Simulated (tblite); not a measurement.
## Frequency calculation, with input and output: Si$_{2}$H$_{6}$O

Si$_{2}$H$_{6}$O (disilanol), SMILES O[SiH2][SiH3], computed with GFN2-xTB harmonic vibrations, gas phase (tblite 0.8.0).

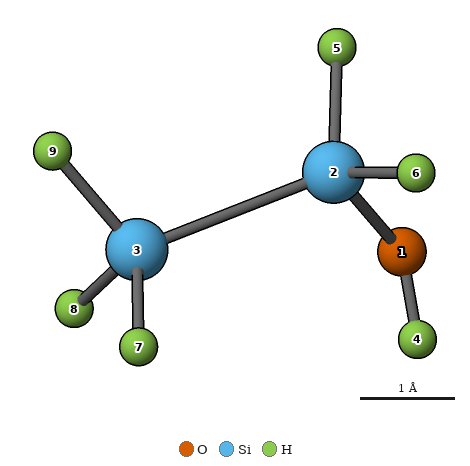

The structure as given in the input (ball-and-stick view, seen at a tilt; atoms are numbered from 1 in the order of the input). Bond lengths as drawn: H–O 0.95 Å, H–Si 1.46 to 1.47 Å, O–Si 1.63 Å and Si–Si 2.30 Å.

Input file
```
{"job": {"kind": "ir", "xc": "GFN2-xTB", "basis": "xTB"}, "charge": 0, "multiplicity": 1}
O     -1.795664     0.426763    -0.751228
Si    -0.868574    -0.455935     0.261523
Si     1.364891     0.079002     0.067676
H     -1.818794     1.378390    -0.732894
H     -1.241196    -1.796018    -0.181750
H     -1.365093    -0.259772     1.633056
H      1.774425     1.160195     0.975461
H      1.750681     0.543969    -1.271010
H      2.226447    -1.064607     0.376046
```

The first line tells a small driver script what to run in tblite; the rest is the geometry in Å.

Run on 1 CPU thread, shared host.

Command:
```bash
OMP_NUM_THREADS=1 python <driver script> task.json out
```

Log
```
mode    cm-1     km/mol
  1      -7.9      0.37
  2     171.6      6.61
  3     247.9    126.03
  4     381.3     52.66
  5     440.3     47.66
  6     474.6      0.61
  7     487.2      1.00
  8     618.1     17.75
  9     731.4    588.31
 10     765.9    639.43
 11     790.5    180.36
 12     809.1    194.87
 13     826.5    102.98
 14     834.3      5.47
 15     879.8    178.07
 16    2165.3    210.96
 17    2199.0    415.82
 18    2213.0    347.77
 19    2244.4    307.48
 20    2280.5    335.59
 21    3687.5     10.37
ZPE 139.104  H(298)-E 158.986  G(298)-E 60.732 kJ/mol  S 329.55 J/(mol K)
```

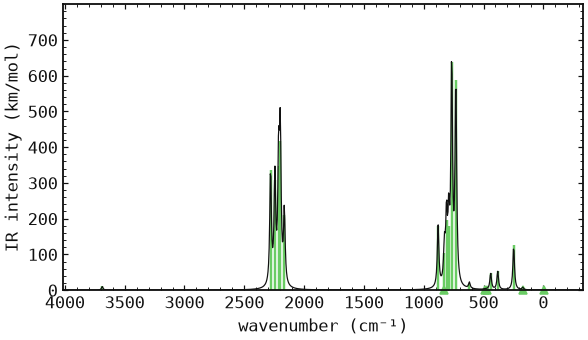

Harmonic infrared spectrum, unscaled: sticks (degenerate modes added up, dark ones marked on the axis) with a Lorentzian envelope of 16 cm⁻¹ full width, scaled to the tallest stick. 21 modes from 8i to 3688 cm⁻¹, none imaginary beyond the noise of the force constants (under 8i cm⁻¹). The strongest line is at 766 cm⁻¹ (639 km/mol).

Key numbers

```csv
quantity,value
outcome,converged
total energy,−288.9284 eV
zero-point energy,33.2470 kcal/mol
peak memory,0.19 GiB
```

Timing: the GFN2-xTB harmonic vibrations run behind this (9 atoms in its input) took 0.13 s of wall time on one thread of AMD EPYC 9B45. The machine was shared, so the time is rough.
